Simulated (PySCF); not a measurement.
# Geometry relaxation of CH₅B

- system: CH₅B, SMILES BC
- method: PBE0-D3(BJ)/def2-SVP geometry optimisation, gas phase (PySCF 2.14.0)

It belongs to a series of runs on one base structure; here: H on C replaced by BH2.

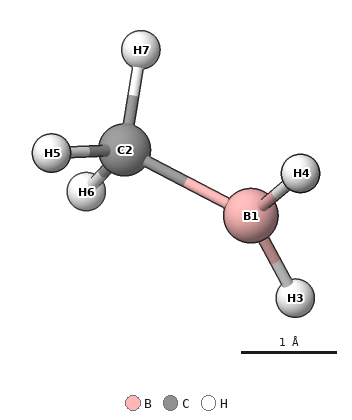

**Figure 1.** The input geometry (ball-and-stick view, seen at a tilt; atoms are numbered from 1 in the order of the input). Bond lengths as drawn: B–C 1.59 Å, B–H 1.13 to 1.20 Å and C–H 1.08 Å.

### Input file
```
{"job": {"xc": "PBE0", "basis": "def2-SVP", "d3": "d3bj", "grid": 1, "shake": 0.01, "kind": "geom"}, "charge": 0, "multiplicity": 1}
B      0.915510     0.071220     0.004110
C     -0.663190    -0.107230    -0.013980
H      1.608280    -0.809490    -0.123570
H      1.363200     1.178210     0.124350
H     -1.095160     0.267290     0.904010
H     -0.993370    -1.124400    -0.143740
H     -1.101310     0.495300    -0.801110
```

The first line tells a small driver script what to run in PySCF; the rest is the geometry in Å.

Launched with:
```bash
OMP_NUM_THREADS=1 python <driver script> task.json out
```

### The program's output
```
step   0  E = -65.79206742  max force = 0.045948
step   1  E = -65.79692615  max force = 0.007508
step   2  E = -65.79711374  max force = 0.002065
step   3  E = -65.79713789  max force = 0.000912
step   4  E = -65.79714685  max force = 0.000258
optimisation converged
```

### Trajectory as extended XYZ (Å, eV, eV/Å), 5 frames, from step=0 to step=4
```
7
Properties=species:S:1:pos:R:3:forces:R:3 step=0 energy=-1790.29334
B     0.9155    0.0712    0.0041   -2.3627   1.5850   0.1017
C    -0.6632   -0.1072   -0.0140    1.3943  -0.1229  -0.0307
H     1.6083   -0.8095   -0.1236    1.5208  -1.7998  -0.2138
H     1.3632    1.1782    0.1244    0.1721   0.2203   0.0700
H    -1.0952    0.2673    0.9040   -0.2671   0.3888   0.7015
H    -0.9934   -1.1244   -0.1437   -0.2303  -0.7625  -0.1137
H    -1.1013    0.4953   -0.8011   -0.2271   0.4910  -0.5150
7
Properties=species:S:1:pos:R:3:forces:R:3 step=1 energy=-1790.42556
B     0.9900    0.1113   -0.0803    0.3233  -0.3861   0.0503
C    -0.5499   -0.0754   -0.0180   -0.2653  -0.0137  -0.0358
H     1.7523   -0.8395   -0.2370   -0.2132   0.3064   0.0134
H     1.4835    1.2097    0.0397   -0.0206   0.0597  -0.0141
H    -0.9548    0.3338    0.9290    0.0983   0.0088  -0.0710
H    -0.9145   -1.1069   -0.1358    0.0387   0.0484   0.0036
H    -1.0185    0.5540   -0.8013    0.0388  -0.0234   0.0537
7
Properties=species:S:1:pos:R:3:forces:R:3 step=2 energy=-1790.43066
B     0.9912    0.0984   -0.0752    0.1062  -0.0406  -0.0174
C    -0.5536   -0.0787   -0.0193   -0.0470  -0.0551  -0.0316
H     1.7633   -0.8270   -0.2399   -0.1048   0.0552   0.0146
H     1.4716    1.2051    0.0398   -0.0135   0.0242   0.0144
H    -0.9450    0.3393    0.9265    0.0334   0.0136   0.0045
H    -0.9255   -1.1060   -0.1350    0.0015   0.0040   0.0062
H    -1.0139    0.5559   -0.8006    0.0241  -0.0014   0.0094
7
Properties=species:S:1:pos:R:3:forces:R:3 step=3 energy=-1790.43132
B     0.9918    0.1014   -0.0748   -0.0234   0.0148  -0.0174
C    -0.5528   -0.0817   -0.0212    0.0165   0.0114  -0.0081
H     1.7487   -0.8272   -0.2407    0.0469  -0.0289  -0.0011
H     1.4715    1.2095    0.0434   -0.0213  -0.0154   0.0093
H    -0.9361    0.3401    0.9254   -0.0129   0.0116   0.0216
H    -0.9241   -1.1090   -0.1343    0.0042  -0.0032   0.0041
H    -1.0110    0.5538   -0.8015   -0.0100   0.0096  -0.0083
7
Properties=species:S:1:pos:R:3:forces:R:3 step=4 energy=-1790.43156
B     0.9916    0.0992   -0.0769    0.0013   0.0133   0.0063
C    -0.5531   -0.0813   -0.0215    0.0018  -0.0051  -0.0075
H     1.7546   -0.8267   -0.2409    0.0059  -0.0126  -0.0047
H     1.4675    1.2077    0.0449   -0.0052   0.0005   0.0017
H    -0.9352    0.3416    0.9258    0.0013   0.0034   0.0032
H    -0.9257   -1.1083   -0.1334   -0.0023  -0.0006   0.0020
H    -1.0117    0.5547   -0.8017   -0.0028   0.0011  -0.0009
```

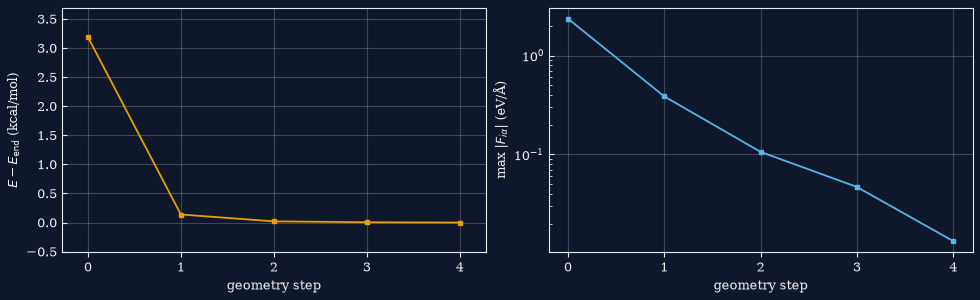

**Figure 2.** Progress of the relaxation, step by step (steps are counted from 0).

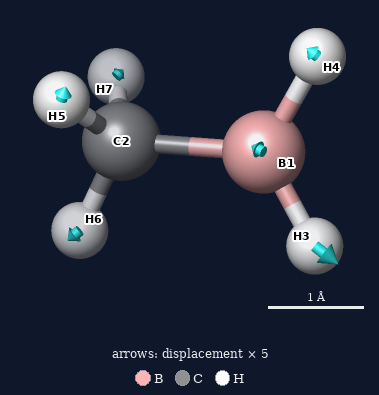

**Figure 3.** The starting structure with the displacements as teal arrows, magnified 5 times (ball-and-stick view, seen at a tilt). The two geometries are laid on each other by the best rigid fit. After 4 geometry steps the energy has fallen by 3.19 kcal/mol. Largest force component: 2.4 eV/Å at the start, 0.013 eV/Å at the end. The largest move after the best rigid fit is that of H3, 0.063 Å. Largest moves by element: H 0.063 Å, B 0.033 Å, C 0.013 Å. Distances before and after: B1–H3 1.128 → 1.211 Å, B1–C2 1.589 → 1.556 Å, C2–H5 1.081 → 1.106 Å, C2–H6 1.077 → 1.098 Å. Among the angles that change: H3–B1–H4 120.2° → 117.7°. (Atoms are counted from 1 in the order of the input.)

### Results in brief

- outcome: converged
- total energy: −65.797147 hartree
- dipole moment: 0.78 D
- point group: Cs
- hardware: 1 CPU thread, shared host
- wall time: 2.7 s
- peak memory: 0.27 GiB

Hardware used: one thread of Arm Neoverse V2. The machine was shared with other jobs.
